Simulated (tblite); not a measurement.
```xyz
17
charge 0, multiplicity 1
Si    2.8491   -1.0893    0.2470
O     1.4450   -0.7497   -0.4867
Si    0.0590   -0.0508   -0.9578
C    -1.4809   -0.9257   -0.2566
C    -2.1730    0.1406    0.5411
C    -1.6223    1.3394    0.6269
C    -0.3221    1.5960   -0.0777
H     3.1083   -2.4922   -0.0670
H     3.8533   -0.1900   -0.3190
H     2.6834   -0.8690    1.6837
H     0.1545    0.0192   -2.4150
H    -2.1537   -1.3044   -1.0271
H    -1.2422   -1.7757    0.3859
H    -3.1049   -0.1054    1.0311
H    -2.0711    2.1447    1.1920
H     0.4429    1.8827    0.6471
H    -0.4325    2.4417   -0.7579
```

Describe the molecule in this file.

The molecule is C₄H₁₀OSi₂. Its SMILES string is `[SiH3]O[SiH]1CC=CC1`. Independent rings (smallest set): 1 of 5 members. Among its groups: alkene, Si–H bond, Si–O bond. Coordination, clear cases only: 1 Si tetrahedral; 2 C tetrahedral; 2 C trigonal planar.

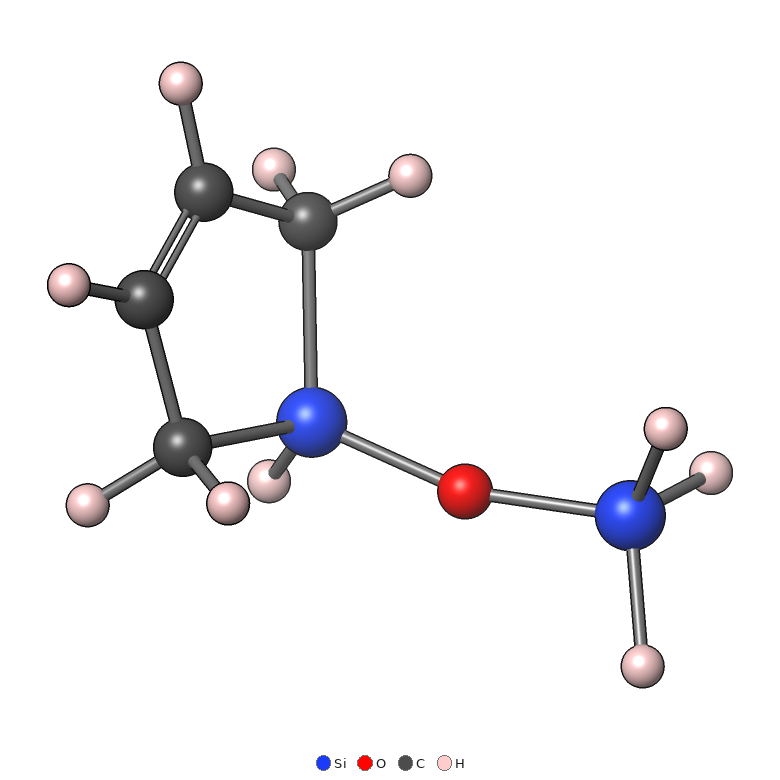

Simulated data, not a measurement (program: tblite).

Cost: the GFN2-xTB harmonic vibrations run behind this (17 atoms in its input) took 0.55 s of wall time on one thread of Arm Neoverse V2, with a peak memory of 0.18 GiB. The host was shared with other jobs.
